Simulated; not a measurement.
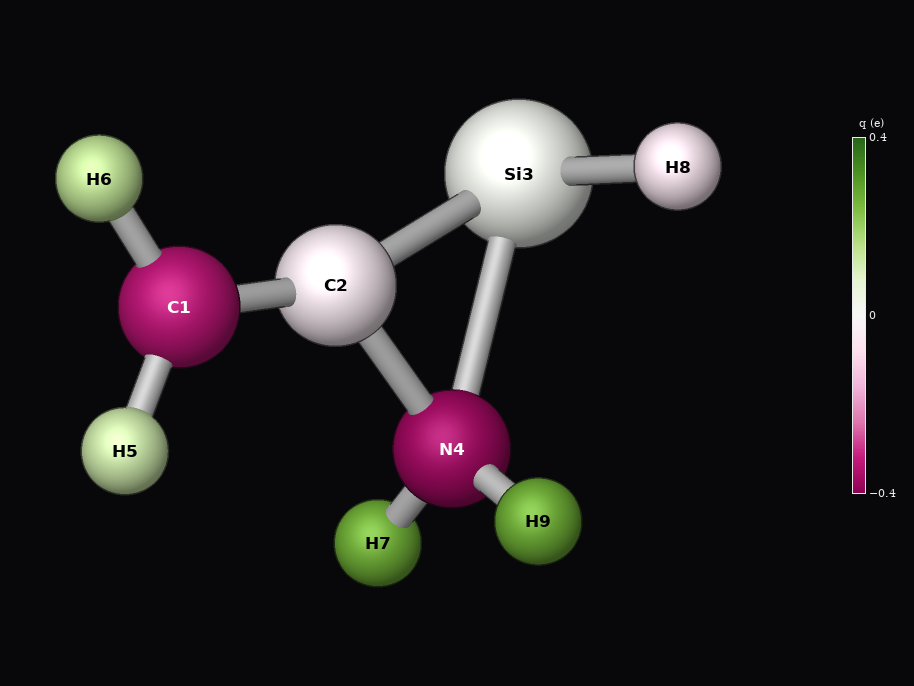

Atoms are coloured by their Mulliken charges. The computed structure is the end point of a PBE0-D4/def2-TZVP optimisation. No frequency run is at hand to confirm it as a minimum. Method: RKS PBE0-D4/def2-TZVP.

List the Mulliken charges.

| atom | value (e) |
| --- | --- |
| C1 | −0.34 |
| C2 | −0.04 |
| Si3 | 0.01 |
| N4 | −0.37 |
| H5 | 0.12 |
| H6 | 0.14 |
| H7 | 0.26 |
| H8 | −0.05 |
| H9 | 0.26 |

Mulliken values depend strongly on the basis set and can even reverse the polarity of a bond.

Run time: the PBE0-D4/def2-TZVP run behind this (9 atoms in its input) needed 52 s on 2 threads of Arm Neoverse V1. The host was shared, so the time is rough. The program was a development build.
